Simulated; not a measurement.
# Layer-resolved density of states of 1T-PtSeTe bilayer

The density of states of 1T-PtSeTe bilayer, projected onto the atoms of each layer (PBE-D3(BJ), 12 × 12 k-points in the plane). Symbols along the top name the layers, the dashed line is the Fermi level. The brightest or darkest 1 % of values share one colour.

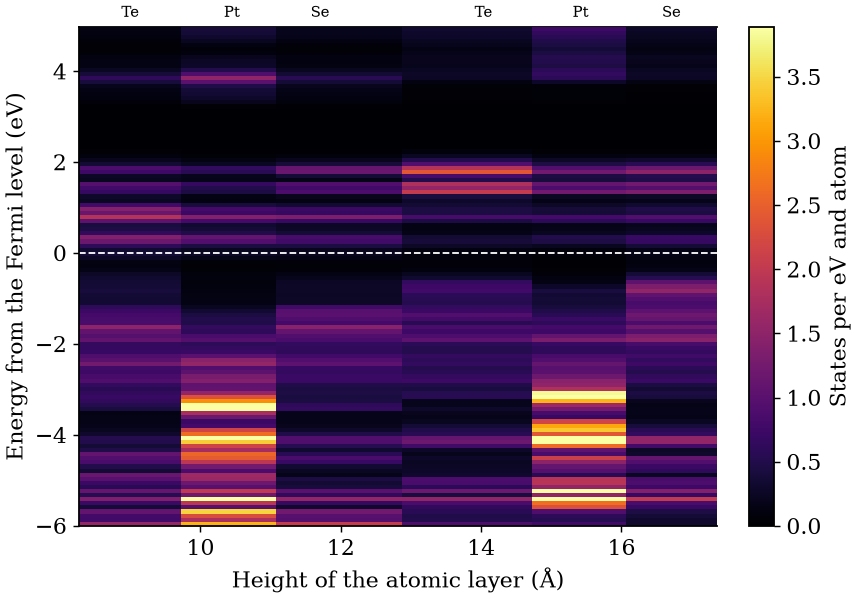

Within 1 eV of the Fermi level the Te layer at 9.0 Å has the most states, 0.62 per eV and atom, and the Pt layer at 15.4 Å the fewest, 0.25. Spin–orbit coupling is left out. Whether such a sheet can be made isn't tested here.

Unless a measurement is named, the values are calculated.

Run time: 28 s on 4 threads of Intel Xeon Platinum 8375C at 2.90GHz (Ice Lake), shared host (SCF, bands and DOS, PBE-D3(BJ), TePtSe, 6 atoms, k-mesh 12×12×1, cutoff 420 eV).
